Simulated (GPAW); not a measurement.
**Atomisation calculation, with input and output: PbH$_{4}$**

The run: atomisation calculation of PbH$_{4}$. Method and program: PBE/plane waves, scalar-relativistic datasets (GPAW 26.7.0).

The geometry comes from this level: GFN2-xTB.

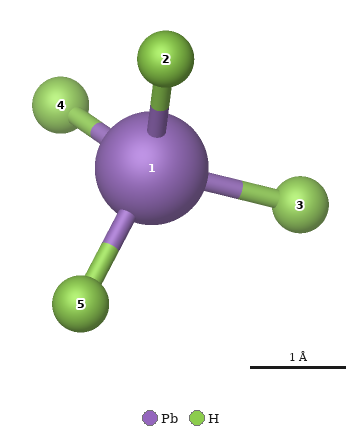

Figure 1. The input geometry (ball-and-stick view, seen at an oblique angle; atoms are numbered from 1 in the order of the input). Sticks mark near contacts. Bond lengths as drawn: H–Pb 1.72 Å.

The input (H4Pb.py)
```python
from ase import Atoms
from ase.io.zmatrix import parse_zmatrix
from gpaw import GPAW, PW

system = parse_zmatrix("""
Pb
H 1 1.720912
H 1 1.721152 2 109.41844
H 1 1.720678 2 109.52528 3 -119.96787
H 1 1.720415 4 109.51771 3 -119.94509
""")
system.center(vacuum=7.0)
system.pbc = True

gpaw_calc = GPAW(mode=PW(340),
                 xc='PBE',
                 occupations={'name': 'fermi-dirac', 'width': 0.05},
                 maxiter=60,
                 symmetry='off',
                 txt='-')
system.calc = gpaw_calc

xcs = ['AM05', 'GGA_X_SOGGA11+GGA_C_SOGGA11', 'LDA', 'revPBE']
e = system.get_potential_energy()
e_mol = {'PBE': e}
for xc in xcs:
    e_mol[xc] = e + gpaw_calc.get_xc_difference(xc)

e_atom = {}
for symbol in sorted(set(system.symbols)):
    atom = Atoms(symbol, cell=system.cell, pbc=system.pbc)
    atom.center()
    atom.calc = GPAW(mode=PW(340),
                     xc='PBE',
                     maxiter=150,
                     symmetry='off',
                     hund=True,
                     txt=f'{symbol}_atom.txt')
    e = atom.get_potential_energy()
    e_atom[symbol] = {'PBE': e}
    for xc in xcs:
        e_atom[symbol][xc] = e + atom.calc.get_xc_difference(xc)

atomisation = {xc: sum(e_atom[x][xc] for x in system.symbols) - e_mol[xc] for xc in e_mol}
for xc, de in atomisation.items():
    print(f'{xc:32} {de:9.3f} eV')
```

Run on 1 thread of Arm Neoverse V1, 24 GiB of memory available, shared host.

Launch command:
```bash
python3 H4Pb.py
```

Output
```
__  _  _
 | _ |_)|_||  |
 |__||  | ||/\| - 26.7.0

units:  Angstrom and eV
cores:  1
OpenMP: False

Versions:
  Python: 3.12.14
  ASE:    3.29.0
  Numpy:  2.5.5
  Scipy:  1.18.1
  Libxc:  7.0.0

        _gpaw.cpython-312-aarch64-linux-gnu.so

Input parameters:
  mode=PW(ecut=340.0),
  maxiter=60,
  occupations=Occupations(name='fermi-dirac', width=0.05),
  symmetry=Symmetry(point_group=False, time_reversal=False),
  xc=XC(name='PBE')

Diagonalizing LCAO Hamiltonian
Converting LCAO to pw mode
           .---------------------------------------.
          /|                                       |
         / |                                       |
        /  |                                       |
       /   |                                       |
      /    |                                       |
     /     |                                       |
    /      |                                       |
   /       |                                       |
  /        |                                       |
 *         |                                       |
 |         |                                       |
 |         |                                       |
 |         |                                       |
 |         |          H                            |
 |         |            H                          |
 |         |            Pb   H                     |
 |         |                                       |
 |         |          H                            |
 |         |                                       |
 |         |                                       |
 |         .---------------------------------------.
 |        /                                       /
 |       /                                       /
 |      /                                       /
 |     /                                       /
 |    /                                       /
 |   /                                       /
 |  /                                       /
 | /                                       /
 |/                                       /
 *---------------------------------------*

Atoms  # Å, Bohr magnetons
|   | symbol |        x |        y |        z |    initial magnetic moments |
|---|--------|----------|----------|----------|-----------------------------|
| 0 |     Pb | 7.575090 | 7.810077 | 8.405533 | ( 0.0000,  0.0000,  0.0000) |
| 1 |      H | 9.296002 | 7.810077 | 8.405533 | ( 0.0000,  0.0000,  0.0000) |
| 2 |      H | 7.002867 | 9.433322 | 8.405533 | ( 0.0000,  0.0000,  0.0000) |
| 3 |      H | 7.000000 | 7.000000 | 9.810446 | ( 0.0000,  0.0000,  0.0000) |
| 4 |      H | 7.000667 | 7.001162 | 7.000000 | ( 0.0000,  0.0000,  0.0000) |

Unit cell  # Å
| periodic |         x |         y |         z |   lengths |    angles |
|----------|-----------|-----------|-----------|-----------|-----------|
|      yes | 16.296002 |  0.000000 |  0.000000 | 16.296002 | 90.000000 |
|      yes |  0.000000 | 16.433322 |  0.000000 | 16.433322 | 90.000000 |
|      yes |  0.000000 |  0.000000 | 16.810446 | 16.810446 | 90.000000 |

Number of symmetries: 1
Symmetry operations  # r_c * U_cc + t_c -> r_c
|   | kind |            matrix            |
|---|------|------------------------------|
| 0 |  E   |  1, 0, 0,  0, 1, 0,  0, 0, 1 |

BZ-sampling:
  Number of BZ points: 1
  Number of IBZ points: 1

  Monkhorst-Pack size: [1, 1, 1]
  Monkhorst-Pack shift: [0, 0, 0]

K-points  # in reciprocal-cell coordinates
|   |                                coordinates |     weight |
|---|--------------------------------------------|------------|
| 0 | (  0.00000000,   0.00000000,   0.00000000) | 1.00000000 |

Plane wave coefficients: 32060
Cutoff: 340.0 eV

Spin-components: 1 (collinear spins)
Bands:           13
Projectors:      18
Spin-degeneracy: 2
Datatype:        float64

  Storage: CPU
  Wave functions: 6_668_480 bytes (6_668_480 per core)
  Projectors: 11_798_080 bytes (11_798_080 per core)

Parallelization:
  kpt:    1
  domain: 1
  band:   1

Density:
  Valence electrons: 18.0
  Components: 1
  Grid points: [70 70 72]
  Charge: 0.0  # |e|

Potential:
  Grid points: [70 70 72]

species:
  Pb:
    name:    Lead
    Z:       82.0
    valence: 14
    core:    68
    charge:  0.0  # [|e|]
    file:    Pb.PBE.gz
    compensation charges:
      type: gauss
      rc: 0.38  # [Å]
      lmax: 2
    cutoffs:
      filter: 2.36  # [Å]
      core: 2.43  # [Å]
    projectors
    | kind |    occ | energy [eV] | rcut [Å] |
    |------|--------|-------------|----------|
    |   6s |  2.000 |     -11.969 |    1.259 |
    |   6p |  2.000 |      -3.506 |    1.275 |
    |   5d | 10.000 |     -21.211 |    1.217 |
    |    s |        |      15.243 |    1.259 |
    |    p |        |      23.705 |    1.275 |
    |    d |        |       6.001 |    1.217 |

    Using partial waves for Pb as LCAO basis

  H:
    name:    Hydrogen
    Z:       1.0
    valence: 1
    core:    0
    charge:  0.0  # [|e|]
    file:    H.PBE.gz
    compensation charges:
      type: gauss
      rc: 0.15  # [Å]
      lmax: 2
    cutoffs:
      filter: 0.85  # [Å]
      core: 0.53  # [Å]
    projectors
    | kind |    occ | energy [eV] | rcut [Å] |
    |------|--------|-------------|----------|
    |   1s |  1.000 |      -6.494 |    0.476 |
    |    s |        |      20.717 |    0.476 |
    |    p |        |       0.000 |    0.476 |

    Using partial waves for H as LCAO basis

Reference energy: -567324.424013  # eV

eigensolver:
  PPCG
  Converge bands: occupied
  niter=2

density mixing:
  MSR1-Mixer
  Pratt-step length: 0.05
  Maximum mixing coefficient: 0.75
  Old densities: 10
  SVD Regularization: 0.005
  Good broyden scale: 1.0
  Trust region scale: 1.0
  Backstep threshold: 4.0
  History deletion threshold: 6.0
  Fourier metric: weight=20.0, sigma=0.015

occupation numbers:
  Fermi-Dirac:
    width: 0.0500  # eV

poisson solver:
  ecut: 2720.0  # eV

xc functional:
  name: PBE with 2 nearest neighbor stencil

Initialization done in: 1.574 s

convergence criteria:
- Maximum [total energy] change in last 3 cyles: 0.0005 eV / valence electron
- Maximum integral of absolute [dens]ity change: 0.0001 electrons / valence electron
- Maximum integral of absolute [eigenst]ate change: 4e-08 eV^2 / valence electron
maximum number of iterations: 60

SCF iterations
|iter     |     time |      energy | eigst |  dens |
|---------|----------|-------------|-------|-------|
|iter:   1| 00:00:03 |  -15.277556 | +0.35 |       |
|iter:   2| 00:00:04 |  -15.198142 | -1.28 | -0.89 |
|iter:   3| 00:00:06 |  -14.413762 | -1.28 | -0.93 |
|iter:   4| 00:00:07 |  -14.410521 | -2.24 | -1.55 |
|iter:   5| 00:00:09 |  -14.414307c| -3.24 | -1.98 |
|iter:   6| 00:00:11 |  -14.415048c| -3.86 | -2.38 |
|iter:   7| 00:00:12 |  -14.415070c| -4.64 | -3.56 |
|iter:   8| 00:00:14 |  -14.415076c| -5.23 | -3.87 |
|iter:   9| 00:00:15 |  -14.415078c| -5.75 | -4.20c|
|iter:  10| 00:00:17 |  -14.415079c| -6.25 | -4.75c|
|iter:  11| 00:00:19 |  -14.415079c| -6.72 | -4.71c|
|iter:  12| 00:00:20 |  -14.415079c| -7.34 | -5.42c|
|iter:  13| 00:00:22 |  -14.415079c| -7.53c| -5.20c|

Converged in 13 steps
SCF loop duration: 19.734 s (1.518 s/step)
Energy contributions relative to reference atoms: (reference = -567324.424013)

Energy contributions:
  Kinetic:          27.500280
  Coulomb:         -28.918697
  Zero:              0.282831
  External:          0.000000
  Xc:              -13.279492
  Entropy:          -0.000000
  Spinorbit:         0.000000
  ----------------------------
  Free energy:     -14.415079
  Extrapolated:    -14.415079

dipole moment: (-0.000000, -0.001000, 0.000083)  # |e|*Ang

Fermi level: -5.224
Eigenvalues  # (at kpt = [0.000, 0.000, 0.000])
| band index |      eig [eV] | occ [0-2] |
|------------|---------------|-----------|
|          0 |       -21.208 |     2.000 |
|          1 |       -21.208 |     2.000 |
|          2 |       -21.208 |     2.000 |
|          3 |       -20.945 |     2.000 |
|          4 |       -20.945 |     2.000 |
|          5 |       -14.010 |     2.000 |
|          6 |        -7.667 |     2.000 |
|          7 |        -7.667 |     2.000 |
|          8 |        -7.662 |     2.000 |
|          9 |        -1.309 |     0.000 |
|         10 |        -0.000 |     0.000 |
|         11 |         0.004 |     0.000 |
|         12 |         0.016 |     0.000 |

Gap: 6.353 eV
Transition (v -> c):
  (s=0, k=0, n=8, [0.00, 0.00, 0.00]) -> (s=0, k=0, n=9, [0.00, 0.00, 0.00])
No difference between direct/indirect transitions
PBE                                  9.439 eV
AM05                                10.272 eV
GGA_X_SOGGA11+GGA_C_SOGGA11          9.481 eV
LDA                                 11.161 eV
revPBE                               9.156 eV
```

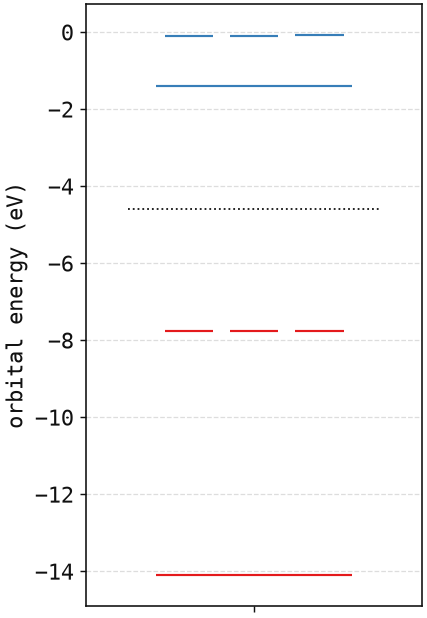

Figure 2. Orbital energies near the frontier; the dotted line parts filled from empty levels, and levels within 0.02 eV of each other stand side by side. Highest filled −7.76 eV, lowest empty −1.40 eV, 6.36 eV apart.

Key numbers

```json
{"quantity": "outcome", "value": "converged"}
{"quantity": "energy relative to the program's reference atoms", "value": "−14.4151 eV"}
{"quantity": "atomisation energy", "value": "9.439 eV"}
{"quantity": "HOMO", "value": "−7.76 eV"}
{"quantity": "LUMO", "value": "−1.40 eV"}
{"quantity": "dipole moment", "value": "0.00 D"}
{"quantity": "wall time", "value": "68 s"}
{"quantity": "peak memory", "value": "1.4 GiB"}
```

Settings chosen away from the usual ones: vacuum set to 7.0 (from 5.0).
